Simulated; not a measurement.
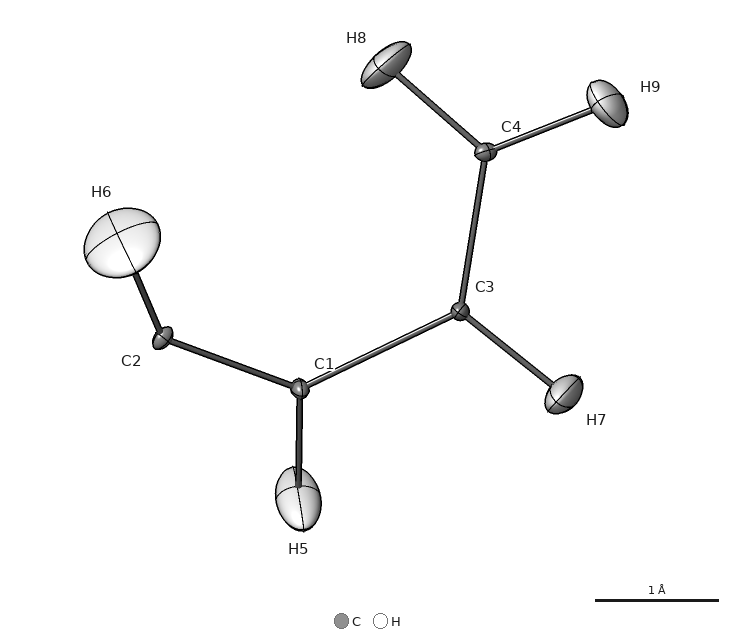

Displacement ellipsoids at the 50 % level, from the internal vibrations of the free molecule (harmonic, no overall translation or rotation; no half-axis is drawn under 0.075 Å). The species is neutral and a spin doublet. Vibrations computed with UKS PBE0-D4/def2-TZVP. Temperature: 400 K.

Question. Which atom moves most?

Answer. H6, with U_eq = 0.0413 Å².

Question. Does H8 move more along its bond or across it?

Answer. Across it: the root-mean-square amplitude is 0.079 Å along the bond and up to 0.283 Å across, since bending and torsion are softer than stretching.

Give the displacement parameters, one line for each set of equivalent atoms.

```csv
atom,U_eq (Å²),rms amplitudes (Å)
C1,0.0029,"0.029, 0.044, 0.077"
C2,0.0026,"0.023, 0.047, 0.070"
C3,0.0028,"0.029, 0.042, 0.076"
C4,0.0023,"0.023, 0.045, 0.065"
H5,0.0348,"0.082, 0.118, 0.289"
H6,0.0413,"0.074, 0.212, 0.271"
H7,0.0355,"0.081, 0.116, 0.294"
H8,0.0377,"0.077, 0.165, 0.283"
H9,0.0192,"0.086, 0.140, 0.175"
```

The PBE0-D4/def2-TZVP vibrational analysis behind this (9 atoms in its input) took 64 s of wall time on 4 threads of Arm Neoverse V2. Launch command: `dft run in.yaml --threads 4 --pin off --events-out ev --progress --plain --max-ram 9574MiB`. The host was shared, and the program was a development build.
